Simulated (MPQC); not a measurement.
**AlH2F (SMILES [F][AlH2]): levels of theory compared**

Wanted: a comparison of 3 runs (HF/def2-SVP, PBE0/def2-SVP, BLYP/cc-pVTZ) of AlH2F. 

The calculation is run with MPQC 2.3.1.

## 1. Starting point

The species is AlH2F (4 atoms), meant as a singlet with charge 0. SMILES: `[F][AlH2]`. Geometry: a GFN2-xTB relaxation, a rough one for these elements and not checked as a minimum.

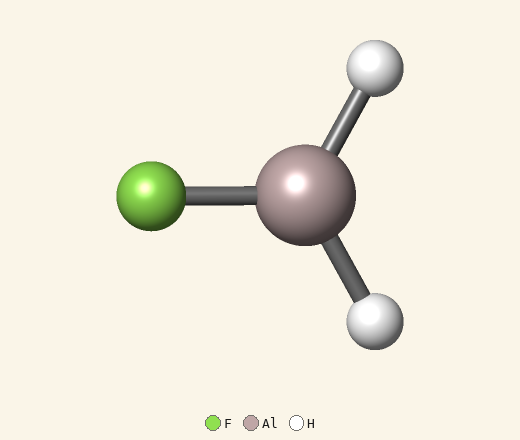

Viewed from a chosen angle; fluorine green, aluminium light grey, hydrogen white.

## 2. Energy and gradient at HF/def2-SVP (run 1)

Contents of job.in:

```
% emacs should use -*- KeyVal -*- mode
molecule<Molecule>: (
  symmetry = c1
  unit = angstrom
  { atoms geometry } = {
    F  [ -0.346380    -0.014980     1.565240 ]
    Al [ 0.008310     0.000330    -0.037310 ]
    H  [ -0.387000    -1.197700    -0.898540 ]
    H  [ 0.725070     1.212360    -0.629380 ]
  }
)
basis<GaussianBasisSet>: (
  name = "def2-SVP"
  molecule = $:molecule
  basisdir = "."
  puream = yes
)
mpqc: (
  checkpoint = no
  savestate = no
  restart = no
  do_energy = yes
  do_gradient = yes
  optimize = no
  mole<CLHF>: (
    molecule = $:molecule
    basis = $:basis
    total_charge = 0
    memory = 1000000000
    print_evals = yes
    print_npa = yes
    maxiter = 120
    value_accuracy = 1e-08
    guess_wavefunction<CLHF>: (
      molecule = $:molecule
      total_charge = 0
      memory = 1000000000
      value_accuracy = 1e-3
      basis<GaussianBasisSet>: (
        name = "STO-3G"
        molecule = $:molecule
      )
    )
  )
)
```

The basis set def2-SVP is read from a file made from the Basis Set Exchange's data (not shown).

Started as:

```sh
mpqc job.in > job.out
```

What it wrote:

```text
MPQC: Massively Parallel Quantum Chemistry
[...]
      CLSCF::init: total charge = 0
[...]
      nbasis = 16
[...]
      iter     1 energy = -337.6524887628 delta = 5.58997e-01
[...]
  LUMO is    13   A =   0.055293
  total scf energy = -342.4187259711
[...]
Value of the MolecularEnergy: -342.4187259711
  Gradient of the MolecularEnergy:
      1    0.0017587740
      2    0.0000774689
      3   -0.0079586085
      4    0.0000491142
      5   -0.0000058826
      6   -0.0001964985
      7    0.0046118451
      8    0.0119184739
      9    0.0054137761
     10   -0.0064197332
     11   -0.0119900601
     12    0.0027413309
[...]
      symmetry = c1
[...]
```

Run time: 0.79 s. Hardware: 1 thread of Arm Neoverse V1, shared host.

## 3. Energy and gradient at PBE0/def2-SVP (run 2)

Contents of job.in:

```
% emacs should use -*- KeyVal -*- mode
molecule<Molecule>: (
  symmetry = c1
  unit = angstrom
  { atoms geometry } = {
    F  [ -0.346380 -0.014980 1.565240 ]
    Al [ 0.008310 0.000330 -0.037310 ]
    H  [ -0.387000 -1.197700 -0.898540 ]
    H  [ 0.725070 1.212360 -0.629380 ]
  }
)
basis<GaussianBasisSet>: (
  name = "def2-SVP"
  molecule = $:molecule
  basisdir = "."
  puream = yes
)
mpqc: (
  checkpoint = no
  savestate = no
  restart = no
  do_energy = yes
  do_gradient = yes
  optimize = no
  mole<CLKS>: (
    molecule = $:molecule
    basis = $:basis
    total_charge = 0
    memory = 1000000000
    print_evals = yes
    print_npa = yes
    maxiter = 120
    value_accuracy = 1e-08
    functional<SumDenFunctional>: (
      a0 = 0.25
      coefs = [ 0.75 1 ]
      funcs: [ <PBEXFunctional>: () <PBECFunctional>: () ]
    )
    integrator<RadialAngularIntegrator>: ( grid = xfine )
    guess_wavefunction<ExtendedHuckelWfn>: (
      molecule = $:molecule
      total_charge = 0
      multiplicity = 1
      basis<GaussianBasisSet>: (
        name = "STO-3G"
        molecule = $:molecule
      )
    )
  )
)
```

The basis set def2-SVP is read from a file made from the Basis Set Exchange's data (not shown).

Started as:

```sh
mpqc job.in > job.out
```

What it wrote:

```text
MPQC: Massively Parallel Quantum Chemistry
[...]
  CLSCF::init: total charge = 0
[...]
  nbasis = 42
[...]
  Integrated electron density error = -0.002906337948
  iter     1 energy = -339.4724029663 delta = 1.86282e-01
  Integrated electron density error = 0.000773103304
  iter     2 energy = -339.4267911038 delta = 1.60622e-01
[...]
  Integrated electron density error = 0.000000706758
  iter    11 energy = -343.1491650883 delta = 2.60274e-07
  Integrated electron density error = 0.000000706779
  iter    12 energy = -343.1491650883 delta = 5.52868e-08
  Integrated electron density error = 0.000000706779
  iter    13 energy = -343.1491650883 delta = 2.31281e-08
[...]
  LUMO is    13   A =  -0.043742
  total scf energy = -343.1491650883
[...]
  Integrated electron density error = 0.000000698264
  Total Gradient:
[...]
Value of the MolecularEnergy: -343.1491650883
  Gradient of the MolecularEnergy:
      1    0.0033092152
      2    0.0001781197
      3   -0.0150122385
      4   -0.0009557609
      5   -0.0000821783
      6    0.0043876209
      7    0.0053928305
      8    0.0141899763
      9    0.0069036046
     10   -0.0077462848
     11   -0.0142859177
     12    0.0037210130
[...]
        symmetry = c1
[...]
```

Wall time 9.9 s (1 thread of Arm Neoverse V1, shared host).

## 4. Energy and forces at BLYP/cc-pVTZ (run 3)

Contents of job.in:

```
% emacs should use -*- KeyVal -*- mode
molecule<Molecule>: (
  symmetry = c1
  unit = angstrom
  { atoms geometry } = {
    F  [ -0.346380      -0.014980       1.565240 ]
    Al [ 0.008310       0.000330      -0.037310 ]
    H  [ -0.387000      -1.197700      -0.898540 ]
    H  [ 0.725070       1.212360      -0.629380 ]
  }
)
basis<GaussianBasisSet>: (
  name = "cc-pVTZ"
  molecule = $:molecule
  basisdir = "."
  puream = yes
)
mpqc: (
  checkpoint = no
  savestate = no
  restart = no
  do_energy = yes
  do_gradient = yes
  optimize = no
  mole<CLKS>: (
    molecule = $:molecule
    basis = $:basis
    total_charge = 0
    memory = 1000000000
    print_evals = yes
    print_npa = yes
    maxiter = 120
    value_accuracy = 1e-08
    functional<StdDenFunctional>: ( name = "BLYP" )
    integrator<RadialAngularIntegrator>: ( grid = xfine )
    guess_wavefunction<CLHF>: (
      molecule = $:molecule
      total_charge = 0
      memory = 1000000000
      value_accuracy = 1e-3
      basis<GaussianBasisSet>: (
        name = "STO-3G"
        molecule = $:molecule
      )
    )
  )
)
```

The basis set cc-pVTZ is read from a file made from the Basis Set Exchange's data (not shown).

Started as:

```sh
mpqc job.in > job.out
```

What it wrote:

```text
MPQC: Massively Parallel Quantum Chemistry
[...]
      CLSCF::init: total charge = 0
[...]
      nbasis = 16
[...]
      iter     1 energy = -337.6524887628 delta = 5.58997e-01
[...]
  Integrated electron density error = 0.000754229171
  iter     1 energy = -342.9876261390 delta = 1.19660e-01
  Integrated electron density error = -0.002005509161
  iter     2 energy = -343.3335684762 delta = 4.75821e-02
[...]
  Integrated electron density error = 0.000006717590
  iter    12 energy = -343.5670303610 delta = 7.32202e-07
  Integrated electron density error = 0.000006717581
  iter    13 energy = -343.5670303610 delta = 3.42488e-07
  Integrated electron density error = 0.000006717581
  iter    14 energy = -343.5670303610 delta = 2.06464e-08
[...]
  LUMO is    13   A =  -0.074295
  total scf energy = -343.5670303610
[...]
  Integrated electron density error = 0.000006719243
  Total Gradient:
[...]
Value of the MolecularEnergy: -343.5670303610
  Gradient of the MolecularEnergy:
      1    0.0048929566
      2    0.0001767260
      3   -0.0220148518
      4   -0.0025325962
      5   -0.0000802932
      6    0.0113571236
      7    0.0052090199
      8    0.0137989226
      9    0.0068762971
     10   -0.0075693804
     11   -0.0138953554
     12    0.0037814311
[...]
        symmetry = c1
[...]
```

Run time: 57 s. Hardware: 1 thread of Arm Neoverse V1, shared host; peak memory 0.51 GiB.

## 5. The series

```
run          level  starting guess  integration grid  energy (Eh)  HOMO energy (eV)  LUMO energy (eV)  HOMO–LUMO gap (eV)  wall time
  1    HF/def2-SVP          STO-3G                 –  -342.418726            -12.12              1.50               13.62     0.79 s
  2  PBE0/def2-SVP   huckel STO-3G             xfine  -343.149165             -8.73             -1.19                7.54      9.9 s
  3   BLYP/cc-pVTZ          STO-3G             xfine  -343.567030             -7.37             -2.02                5.35       57 s
```

## 6. Summary of results

| quantity | value |
| --- | --- |
| run 3: total energy | -343.56703 Eh |
| run 3: HOMO energy | -7.37 eV |
| run 3: LUMO energy | -2.02 eV |
| run 3: HOMO–LUMO gap | 5.35 eV |
| run 3: largest force on an atom | 1.160 eV/Å |

What this shows: The HOMO–LUMO gap runs from 5.35 eV (BLYP/cc-pVTZ) to 13.62 eV (HF/def2-SVP). The two ends differ in method and basis. Totals of different functionals can't be ranked against each other. All runs together took 68 s, the longest 57 s.
